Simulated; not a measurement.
# Calculations on GaNH$_{4}$O

### Relaxation

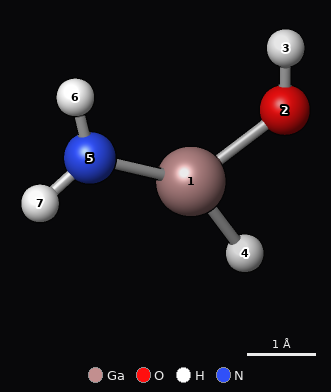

GaNH4O, before the relaxation. The picture is a ball-and-stick view, seen at a tilt.

The run was meant to prepare an end point of a later path (reaction) calculation, from a guessed geometry; whether the relaxed structure still is that end point isn't judged here.

Level of theory: RKS PBE0/def2-SVP.

Input
```yaml
crystal:
  periodic: [false, false, false]
  atoms:
    - { symbol: Ga, position_ang: [0.220591, 0.112319, -0.140507] }
    - { symbol: O, position_ang: [0.746756, -0.273967, 1.51325] }
    - { symbol: H, position_ang: [0.121652, -0.523444, 2.202681] }
    - { symbol: H, position_ang: [1.712551, 0.401078, -0.420194] }
    - { symbol: "N", position_ang: [-1.430446, 0.012047, -0.843044] }
    - { symbol: H, position_ang: [-2.257622, -0.234387, -0.314317] }
    - { symbol: H, position_ang: [-1.640683, 0.224953, -1.809467] }
basis:
  gaussian: { orbitals: def2-SVP }
hamiltonian:
  xc: pbe0
relax:
  f_tol: 0.03
  max_steps: 50
```

Launched with:
```bash
dft run input.yaml --threads 1 --pin off --max-ram 2048MiB --backend cpu --events-out ev --progress --plain --runs-dir out
```

Where does the relaxation end?

Answer. The largest move after the best rigid fit is that of H4, 0.49 Å. By element the largest moves are H 0.49 Å, O 0.20 Å, Ga 0.17 Å, N 0.17 Å. Some distances before and after: Ga1–N5 1.797 → 1.811 Å, Ga1–O2 1.778 → 1.787 Å, Ga1–H4 1.545 → 1.550 Å. Bond angles that change, for instance: O2–Ga1–H4 85.6° → 117.9°, H4–Ga1–N5 145.8° → 124.1°, O2–Ga1–N5 128.6° → 118.1°. Over 7 geometry steps the energy falls by 0.494 eV. The largest force component goes from 1.2 to 0.005 eV/Å. Cost: 30 s on 1 thread of Arm Neoverse V1 (shared host), peak memory 0.16 GiB.

Step by step:

| step | E − E(0), eV | largest force component, eV/Å |
| --- | --- | --- |
| 0 | 0.0000 | 1.2359 |
| 1 | -0.3138 | 0.7620 |
| 2 | -0.4535 | 0.5031 |
| 3 | -0.4712 | 0.4727 |
| 4 | -0.4897 | 0.1341 |
| 5 | -0.4922 | 0.1189 |
| 6 | -0.4932 | 0.0960 |
| 7 | -0.4936 | 0.0050 |

The structure at the end:

```xyz
7

Ga    0.3765    0.0980   -0.0635
O     0.6116   -0.3128    1.6600
H    -0.1860   -0.5606    2.1367
H     1.6242    0.5058   -0.8873
N    -1.3017    0.0122   -0.7388
H    -2.1275   -0.2518   -0.2164
H    -1.5242    0.2276   -1.7024
```

The end point in the same view:

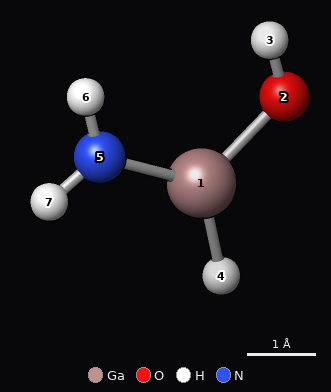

### Relaxation

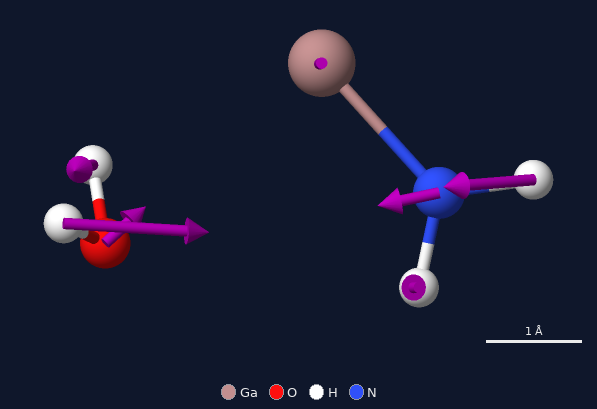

This is a relaxation of GaNH₄O. The starting structure is drawn; purple arrows show the displacements, at their true length. The two geometries are superimposed by the best rigid fit.

The picture is a ball-and-stick view, seen at a tilt.

The run was meant to prepare an end point of a later path (reaction) calculation, from a guessed geometry; whether the relaxed structure still is that end point isn't judged here.

All numbers below come from an electronic-structure code, RKS PBE0/def2-SVP.

Input
```yaml
crystal:
  periodic: [false, false, false]
  atoms:
    - { symbol: Ga, position_ang: [-0.358959, -1.319853, -0.622708] }
    - { symbol: O, position_ang: [1.118727, 0.525261, 1.198676] }
    - { symbol: H, position_ang: [0.917421, 0.051988, 2.015556] }
    - { symbol: H, position_ang: [1.72758, -0.094774, 0.738192] }
    - { symbol: "N", position_ang: [-1.703015, -0.078905, -0.965065] }
    - { symbol: H, position_ang: [-2.501737, -0.237798, -1.574913] }
    - { symbol: H, position_ang: [-1.727216, 0.87268, -0.601338] }
basis:
  gaussian: { orbitals: def2-SVP }
hamiltonian:
  xc: pbe0
relax:
  f_tol: 0.03
  max_steps: 50
output:
  orbitals: {}
```

Launched with:
```bash
dft run input.yaml --threads 1 --pin off --max-ram 2048MiB --backend cpu --events-out ev --progress --plain --runs-dir out
```

> Which element moves most?

Hydrogen: up to 1.56 Å, against 0.77 Å for gallium.

> What happened in the run?

After 24 accepted moves (28 points after the start) the energy has fallen by 0.220 eV. The largest force component goes from 0.68 to 0.019 eV/Å. The line search rejected the trial steps at points 1, 6, 13, 19 of the run, counted from 0. H3 moves most after the best rigid fit: 1.56 Å. Largest moves by element: H 1.56 Å, Ga 0.77 Å, N 0.67 Å, O 0.60 Å. Some distances before and after: Ga1–H3 3.236 → 2.324 Å, Ga1–O2 2.984 → 2.371 Å, Ga1–N5 1.861 → 1.962 Å, O2–H3 0.965 → 0.996 Å. Bond angles that change, for instance: Ga1–N5–H6 125.0° → 118.0°, H3–O2–H4 102.5° → 106.8°, H6–N5–H7 109.9° → 106.4°.

Limits of the set-up: the start holds two separate molecules, 2.8 Å apart at their closest, whose relative position is a soft coordinate and is computed without a dispersion correction.

### Path

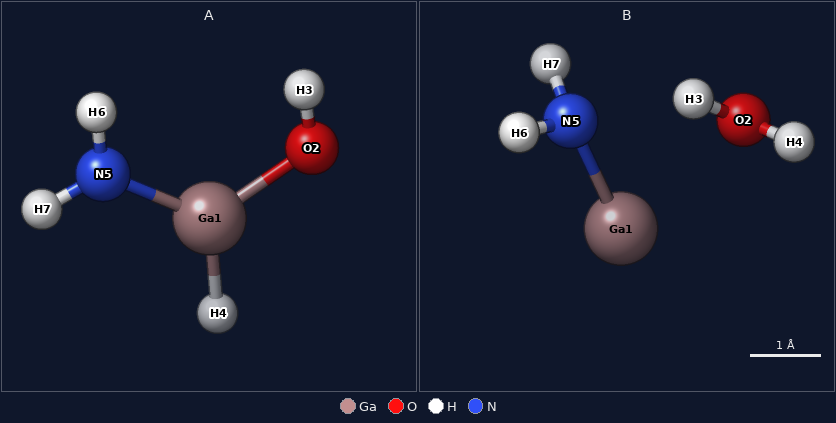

The two relaxed end points of a path for GaNH₄O. A ball-and-stick model, seen at a tilt.

Level of theory: RKS PBE0/def2-SVP.

Run with 5 movable images; climbing image; force threshold 0.05 eV/Å; iteration limit 60.

Start:
```xyz
7

Ga    0.3765    0.0980   -0.0635
O     0.6117   -0.3128    1.6599
H    -0.1858   -0.5606    2.1367
H     1.6241    0.5058   -0.8875
N    -1.3018    0.0122   -0.7387
H    -2.1275   -0.2518   -0.2162
H    -1.5243    0.2277   -1.7023
```

End:
```xyz
7

Ga    0.3861   -0.0413   -1.4184
O     0.8484    0.3593    0.8720
H    -0.0686   -0.0286    0.8609
H     1.4238   -0.2953    1.2851
N    -1.3054   -0.1603   -0.4321
H    -2.0079   -0.8219   -0.7632
H    -1.8035    0.7067   -0.2160
```

**What barrier does the band find between them, and by what path?**

Forward barrier 55.9 kcal/mol, backward barrier 42.0 kcal/mol, with image 2 at the top; the reaction energy is +14.0 kcal/mol. Breaking: Ga1–H4 (1.55 → 1.62 at the top → 2.91 Å), Ga1–O2 (1.79 → 1.98 at the top → 2.37 Å). Forming: O2–H4 (2.86 → 1.48 at the top → 0.96 Å). The band is converged. At the top, the vibrational analysis gives one imaginary mode (1332i cm⁻¹), as a transition state must have.

Energies of the converged images:

```csv
image,path (Å),E (kcal/mol)
0,0.00,0.0
1,1.28,2.1
2,2.57,55.9
3,3.79,16.3
4,5.02,15.9
5,6.24,15.9
6,7.47,14.0
```

The geometry at the top of the path:

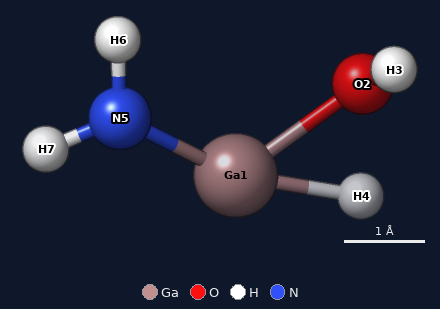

Cost: 5.6 min on 1 thread of Arm Neoverse V1, with other jobs on the host, peak memory 0.16 GiB.
